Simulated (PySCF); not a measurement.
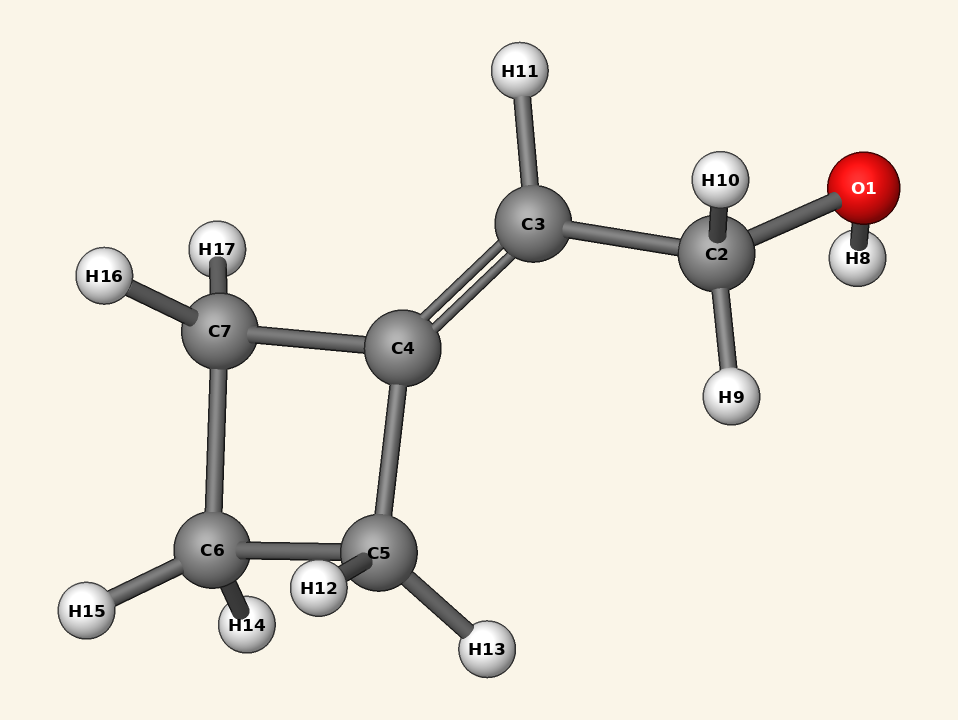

The questions are on isotropic NMR shieldings of the C atoms. Geometry: a distorted geometry made from a computed GFN2-xTB structure, not a minimum. Level of theory: GIAO PBE0/pcSseg-1 NMR shielding, non-relativistic, gas phase (PySCF 2.14.0).

List the isotropic NMR shieldings of the C atoms.

```json
{"atom": "C2", "σ (ppm)": "125.8"}
{"atom": "C3", "σ (ppm)": "46.7"}
{"atom": "C4", "σ (ppm)": "33.6"}
{"atom": "C5", "σ (ppm)": "152.3"}
{"atom": "C6", "σ (ppm)": "159.9"}
{"atom": "C7", "σ (ppm)": "141.9"}
```

Run time: the PBE0/pcSseg-1 NMR shielding run behind this (17 atoms in its input) took 20 s of wall time on one thread of Arm Neoverse V1, with a peak memory of 0.75 GiB. The host was shared with other jobs, which can slow a run.
